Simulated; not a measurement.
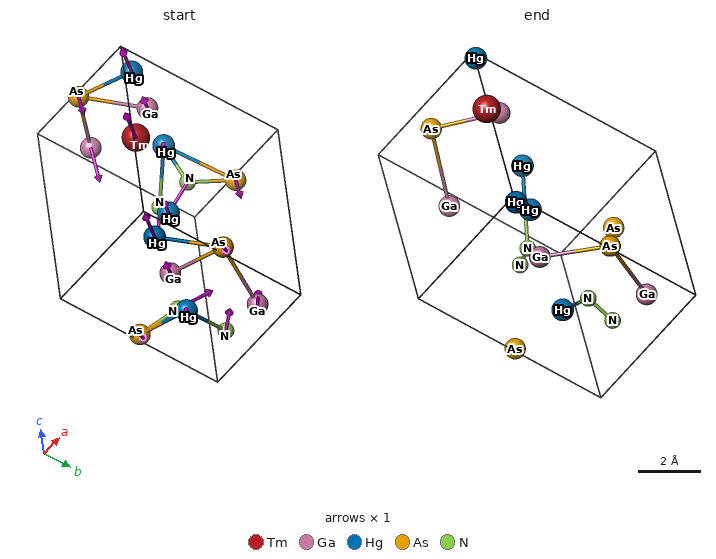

The structure of a crystal of TmGa3Hg3As2N4 (built on the drawn start type) before (left) and after (right) a relaxation, at one scale. The purple arrows give the displacements (the part carried along by the change of the cell is left out), at their true length.

A ball-and-stick model of the cell of the calculation, seen from a free direction.

Computed with DFT PBE, scalar-relativistic, plane waves, PAW.

Input file:
```yaml
crystal:
  lattice:
    - [4.1856196768, -4.3512670279, 0.0]
    - [4.1856196768, 4.3512670279, 0.0]
    - [-2.4004425879, 0.0, 7.0615759823]
  atoms:
    - { symbol: Tm, position: [0.94919534, 0.05080466, 0.5], spin: 2.0 }
    - { symbol: Ga, position: [0.73243271, 0.86998138, 0.018623] }
    - { symbol: Ga, position: [0.13001862, 0.26756729, 0.981377] }
    - { symbol: Ga, position: [0.63839457, 0.36160543, 0.0] }
    - { symbol: Hg, position: [0.85062152, 0.14937848, 0.0] }
    - { symbol: Hg, position: [0.41945344, 0.58054656, 0.0] }
    - { symbol: Hg, position: [0.5095323, 0.4904677, 0.5] }
    - { symbol: As, position: [0.49112646, 0.99517244, 0.96181151] }
    - { symbol: As, position: [0.00482756, 0.50887354, 0.03818849] }
    - { symbol: "N", position: [0.260248, 0.62598418, 0.11799611] }
    - { symbol: "N", position: [0.37401582, 0.739752, 0.88200389] }
    - { symbol: "N", position: [0.28217172, 0.92162199, 0.12268931] }
    - { symbol: "N", position: [0.07837801, 0.71782828, 0.87731069] }
basis:
  ecutwfc: 420
  ecutrho_ratio: 4
kpoints:
  mp_grid: { grid: [4, 4, 4] }
hamiltonian:
  xc: pbe
scf:
  occupations: { method: gaussian, width: 0.05 }
output:
  forces: true
  stress: true
  eigenvalues: true
  populations: true
magnetization:
  spin_polarized: true
relax:
  f_tol: 0.01
  max_steps: 60
  cell: { stress_tol: 0.04 }
```

Command:
```bash
dft run input.yaml --threads 8 --pin off --max-ram 14336MiB --backend cpu --events-out ev --progress --plain --runs-dir out
```

Question: What changed between the two?

Answer: The run was cut off at its time limit before the relaxation converged, so the last structure is only a point on the way. The energy falls by 6153 meV per atom in 20 geometry steps. The largest force component goes from 46 to 0.48 eV/Å. Pressure: 114.19 GPa at the start and 0.45 GPa at the end. The largest moves relative to the cell, 1.60 Å, are those of N10 and N11. N10 goes along [1 2 2]. Largest moves by element: N 1.60 Å, Tm 1.29 Å, Ga 1.24 Å, Hg 1.21 Å, As 0.70 Å. The volume changes by +19.1 %, with a = b 6.038 → 7.056 Å (+16.9 %), c 7.458 → 6.784 Å (−9.0 %), α 102.9° → 106.6°, β 102.9° → 106.6°, γ 92.2° → 93.5°. Near-neighbour distances that change, for instance: Ga2–N11 2.206 → 4.109 Å, Tm1–N10 4.210 → 2.546 Å, Hg5–As8 2.260 → 3.739 Å, Tm1–N12 3.773 → 2.423 Å. New near contacts form: N10–N12 (1.78 → 1.15 Å), N11–N13 (1.78 → 1.15 Å), Tm1–As8 (4.27 → 3.02 Å), Tm1–As9 (4.27 → 3.02 Å). Near contacts open: As8–N11 (1.60 → 2.94 Å), As9–N10 (1.60 → 2.94 Å), Ga2–N11 (2.21 → 4.11 Å), Ga3–N10 (2.21 → 4.11 Å). Among the angles between lasting bonds that change: As8–Ga4–As9 130.7° → 174.1°, Ga2–As8–Ga4 100.4° → 80.8°. The space group stays C2 (No. 5). Cost: 54 min on 8 threads of Arm Neoverse N1, on a shared host, peak memory 2.6 GiB.

Limits of the set-up: 4f states are treated without a Hubbard U.
